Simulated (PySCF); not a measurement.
C9H16O2Si4: NMR shielding calculation

C9H16O2Si4, SMILES C[Si@H](C#C[SiH2]C#C[Si@H](C)O)C#C[Si@H](C)O, computed with GIAO CAM-B3LYP/6-31G* NMR shielding, non-relativistic, gas phase (PySCF 2.14.0).

The geometry comes from this level: GFN2-xTB. Figures and captions count atoms from 1; the log counts them from 0 in places.

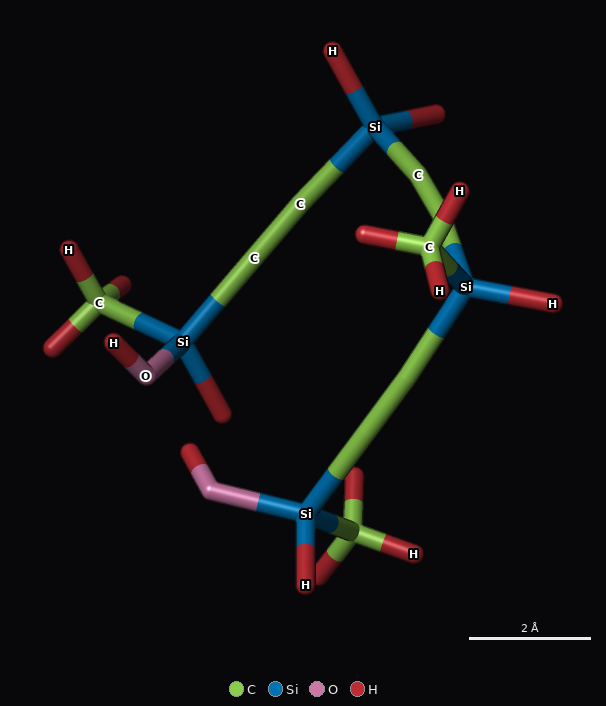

*The structure as given in the input (stick view, seen at a tilt).*

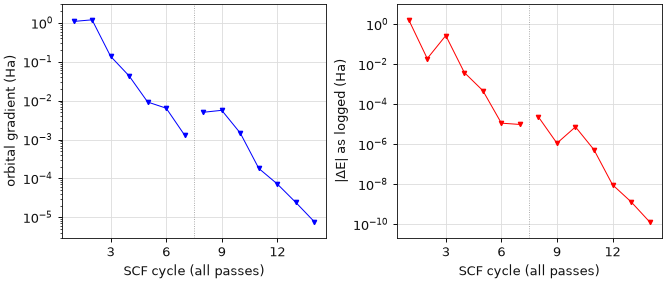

*Convergence of the self-consistent field: orbital gradient and size of the energy change against the SCF cycle. The dotted line marks the change from a coarse to the final integration grid.*

The first 7 cycles use a coarse grid, the final grid takes over at cycle 8, and the field converges after 14 cycles in all.

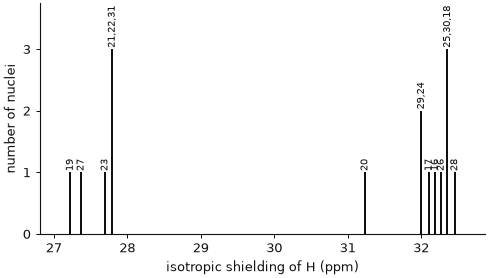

*Isotropic shieldings of the hydrogen nuclei in this fixed geometry, labelled by atom number; shielding grows to the right, so chemical shift grows to the left.*

The least shielded is H19 (27.2 ppm), the most shielded H28 (32.5 ppm).

The input that produced these results follows, with the program's output.

## Input
```
{"job": {"xc": "CAM-B3LYP", "basis": "6-31G*", "kind": "nmr", "pop": false}, "charge": 0, "multiplicity": 1}
C      4.868465    -0.133041     0.221443
Si     3.026957    -0.565998     0.045352
O      2.468764    -0.189120    -1.455662
C      2.077037     0.391362     1.317726
C      1.434413     1.029019     2.121678
Si     0.296168     1.979294     3.237415
C     -1.317304     1.794146     2.354786
C     -2.295240     1.582110     1.672738
Si    -3.624696     1.089862     0.473013
C     -4.211263     2.605738    -0.511707
C     -2.717942    -0.103624    -0.615630
C     -2.024086    -0.864560    -1.252610
Si    -0.910986    -2.053414    -2.155239
C     -0.386167    -3.333266    -0.851313
O      0.347916    -1.301975    -2.844857
H      5.461507    -0.609129    -0.555064
H      5.040502     0.939061     0.156322
H      5.256969    -0.463817     1.179313
H      2.749883    -1.997531     0.088455
H      2.556984     0.690494    -1.813785
H      0.254377     1.360800     4.568368
H      0.712908     3.387585     3.294622
H     -4.742047     0.442284     1.180498
H     -3.382313     3.084859    -1.025507
H     -4.670860     3.345930     0.138043
H     -4.944917     2.322580    -1.261640
H     -1.601358    -2.634808    -3.306343
H     -1.236943    -3.901547    -0.489513
H      0.072015    -2.850011     0.008543
H      0.332511    -4.039459    -1.257965
H      1.096721    -0.974338    -2.332310
```

The first line tells a small driver script what to run in PySCF; the rest is the geometry in Å.

Run as:
```bash
OMP_NUM_THREADS=1 python <driver script> task.json out
```

## Log
```
coarse grid: 28368 points
cycle   1  E = -1660.5694160286  dE =  1.690e+00  |g| = 1.089e+00  |ddm| = 5.412e+00
cycle   2  E = -1660.5499130980  dE =  1.950e-02  |g| = 1.198e+00  |ddm| = 1.798e+00
cycle   3  E = -1660.8255795228  dE = -2.757e-01  |g| = 1.381e-01  |ddm| = 9.292e-01
cycle   4  E = -1660.8294898659  dE = -3.910e-03  |g| = 4.320e-02  |ddm| = 1.478e-01
cycle   5  E = -1660.8299758963  dE = -4.860e-04  |g| = 9.201e-03  |ddm| = 5.680e-02
cycle   6  E = -1660.8299873384  dE = -1.144e-05  |g| = 6.396e-03  |ddm| = 1.164e-02
cycle   7  E = -1660.8299971964  dE = -9.858e-06  |g| = 1.284e-03  |ddm| = 5.273e-03
final grid: 256944 points
cycle   8  E = -1660.6681638341  dE = -2.350e-05  |g| = 5.015e-03  |ddm| = 3.345e-02
cycle   9  E = -1660.6681627004  dE =  1.134e-06  |g| = 5.633e-03  |ddm| = 8.554e-03
cycle  10  E = -1660.6681701438  dE = -7.443e-06  |g| = 1.463e-03  |ddm| = 4.584e-03
cycle  11  E = -1660.6681706762  dE = -5.324e-07  |g| = 1.802e-04  |ddm| = 1.123e-03
cycle  12  E = -1660.6681706856  dE = -9.460e-09  |g| = 7.161e-05  |ddm| = 2.970e-04
cycle  13  E = -1660.6681706870  dE = -1.333e-09  |g| = 2.398e-05  |ddm| = 8.298e-05
cycle  14  E = -1660.6681706871  dE = -1.323e-10  |g| = 7.623e-06  |ddm| = 2.507e-05
converged SCF energy = -1660.6681706871

GIAO shielding tensors (ppm)
atom      isotropic    diamagn.    paramagn.     s11        s22        s33       span
  0 C      192.415     248.402     -55.987    181.315    193.381    202.549     21.234
  1 Si     431.843     887.774    -455.931    384.030    443.839    467.660     83.629
  2 O      296.990     398.946    -101.956    287.692    299.536    303.742     16.051
  3 C       89.058     267.522    -178.463     -0.583      3.180    264.578    265.161
  4 C       93.283     272.162    -178.879      7.885     10.954    261.011    253.127
  5 Si     485.735     889.886    -404.151    482.384    486.505    488.315      5.932
  6 C       96.733     271.640    -174.906     12.152     15.890    262.158    250.007
  7 C       86.241     272.367    -186.126     -5.500      0.626    263.597    269.097
  8 Si     467.466     890.878    -423.412    445.811    456.380    500.207     54.396
  9 C      195.545     249.860     -54.315    190.522    195.020    201.093     10.571
 10 C       97.302     271.943    -174.641      9.834     19.064    263.009    253.174
 11 C       83.221     268.541    -185.320    -10.875     -2.305    262.842    273.717
 12 Si     441.066     887.870    -446.804    390.379    441.095    491.725    101.346
 13 C      191.077     256.144     -65.067    180.786    193.019    199.425     18.639
 14 O      301.235     401.148     -99.914    285.597    303.672    314.435     28.837
 15 H       32.189      27.754       4.435     27.638     29.795     39.133     11.495
 16 H       32.107      29.751       2.355     28.117     30.584     37.619      9.502
 17 H       32.371      27.943       4.428     28.133     29.922     39.058     10.925
 18 H       27.223      35.638      -8.415     23.529     26.565     31.575      8.046
 19 H       31.233      35.144      -3.911     24.318     27.076     42.305     17.988
 20 H       27.786      30.875      -3.089     24.590     25.781     32.987      8.398
 21 H       27.789      30.945      -3.156     24.532     25.896     32.938      8.405
 22 H       27.694      30.551      -2.857     24.758     25.437     32.888      8.130
 23 H       32.010      34.087      -2.077     27.801     30.752     37.476      9.675
 24 H       32.344      27.436       4.909     27.963     29.641     39.428     11.465
 25 H       32.271      28.376       3.895     27.873     29.685     39.253     11.380
 26 H       27.368      30.513      -3.145     23.985     24.840     33.280      9.295
 27 H       32.456      32.585      -0.129     28.325     29.939     39.103     10.778
 28 H       31.994      39.988      -7.994     28.542     30.156     37.283      8.741
 29 H       32.357      32.068       0.289     28.567     29.554     38.951     10.384
 30 H       27.805      35.637      -7.833     15.866     19.571     47.977     32.112
```

## Key numbers

| quantity | value |
| --- | --- |
| outcome | converged |
| total energy | −1660.668171 hartree |
| HOMO | −8.62 eV |
| LUMO | 0.41 eV |
| dipole moment | 3.72 D |
| isotropic shielding, C | 83.2 to 195.5 ppm |
| isotropic shielding, Si | 431.8 to 485.7 ppm |
| isotropic shielding, O | 297.0 to 301.2 ppm |
| isotropic shielding, H | 27.2 to 32.5 ppm |
| hardware | 1 CPU thread, shared host |
| wall time | 2.8 min |
| peak memory | 1.8 GiB |

Hardware: one thread of Arm Neoverse V1. The machine was shared with other jobs.
